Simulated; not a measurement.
# States of Te on Al(100)

Te on a (100) slab of Al, 5 metal layers, one Te atom per 2 × 2 cell, in a hollow between four metal atoms. Computed with PBE (a plane-wave cutoff of 420 eV and 8 × 8 × 1 k-points). Curves are smoothed (Gaussian, σ = 0.15 eV).

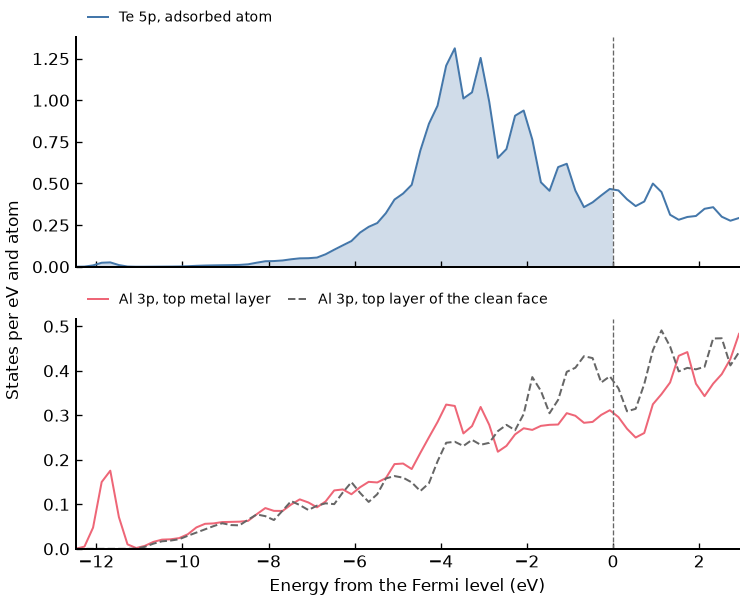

The filled Te 5p states hold 4.2 electrons and peak at −3.7 eV and −2.1 eV. The work function is 4.17 eV, against 4.27 eV for the clean face.

The run has no spin–orbit coupling, which matters for Te.

Run times and hardware (PBE, cutoff 420 eV), all on 4 threads of AMD EPYC (Zen 3), shared host:

| run | formula | atoms | k-mesh | wall time |
| --- | --- | --- | --- | --- |
| relaxation of atoms and DOS | Al | 5 | 14×14×1 | 26 s |
| SCF, states at listed k-points and DOS | Al20Te | 21 | 8×8×1 | 4.2 min |
